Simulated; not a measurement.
# AlPN+ (quintet): trial inputs and their diagnosis

2 inputs are run for AlPN+ (quintet) as typed; the log has to tell whether the result can be used and what must change.

Method: the settings change from run to run; program: unnamed code, Gaussian basis.

43 further runs of the same task are left out: 17 for a known fault of the program, 10 that didn't finish, 16 set aside as unsound or not needed.

### Step 1. The system

The geometry is a PBE0/def2-TZVP stationary point (not a proven minimum) of the parent state, kept for this charge and spin.

3 atoms, charge 1, spin multiplicity 5.

Atoms are counted from 1 here; the program's logs count them from 0.

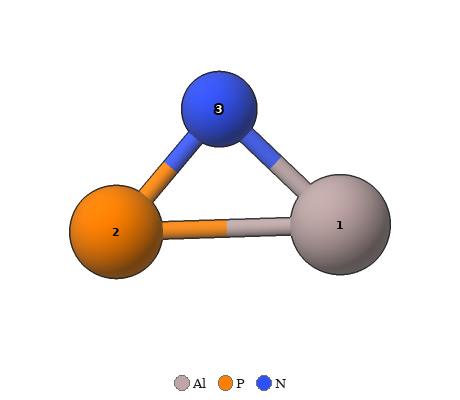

The structure; aluminium light grey, phosphorus orange, nitrogen blue; atoms are numbered from 1 in the order of the file.

### Step 2. Attempt 1

The input, in.yaml:

```yaml
crystal:
  periodic: [false, false, false]
  atoms:
    - {symbol: Al, position_ang: [0.000000, 0.253448, 1.254324]}
    - {symbol: P, position_ang: [0.000000, 0.237157, -1.105408]}
    - {symbol: N, position_ang: [0.000000, -1.012664, 0.028204]}
basis:
  gaussian: {orbitals: cc-pVDZ}
total_charge: 1
magnetization: {spin_polarized: true, initial_magnetization: 5}
correlation: {method: mp2, electrons: all}
```

Command:

```
$ dft run in.yaml --threads 1 --pin off --events-out ev --progress --plain --max-ram 2393MiB
```

The log of the run:

```text
Error: a molecule whose nuclei and cores have a total charge of 35 cannot have a net charge of 1 together with 5 unpaired electrons
```

Run time: 0.03 s. Hardware: 1 thread of Arm Neoverse V1, shared host.

What is wrong: The run was refused. The number of unpaired electrons doesn't fit the electron count. To mend it, make charge and initial_magnetization agree.

### Step 3. Attempt 2

The input, in.yaml:

```yaml
crystal:
  periodic: [false, false, false]
  atoms:
    - {symbol: Al, position_ang: [0.000000, 0.253448, 1.254324]}
    - {symbol: P, position_ang: [0.000000, 0.237157, -1.105408]}
    - {symbol: N, position_ang: [0.000000, -1.012664, 0.028204]}
basis:
  gaussian: {orbitals: cc-pVDZ}
total_charge: 1
magnetization: {spin_polarized: false, initial_magnetization: 4}
correlation: {method: fic_mrcisd_q, electrons: all}
```

Same command.

The log of the run:

```text
Error: this correlation method needs an active space: name one as the reference
```

Wall time 0.03 s (1 thread of Arm Neoverse V1, shared host).

**Diagnosis.** The run was refused. This method needs an active space and has none. Cure: add an active_space block.

### Step 4. How the runs ended

| attempt | level | ended | cause | time |
| --- | --- | --- | --- | --- |
| 1 | MP2 on UHF/cc-pVDZ | refused | the number of unpaired electrons doesn't fit the electron count | 0.03 s |
| 2 | 'fic_mrcisd_q'/cc-pVDZ | refused | this method needs an active space and has none | 0.03 s |

2 refused.
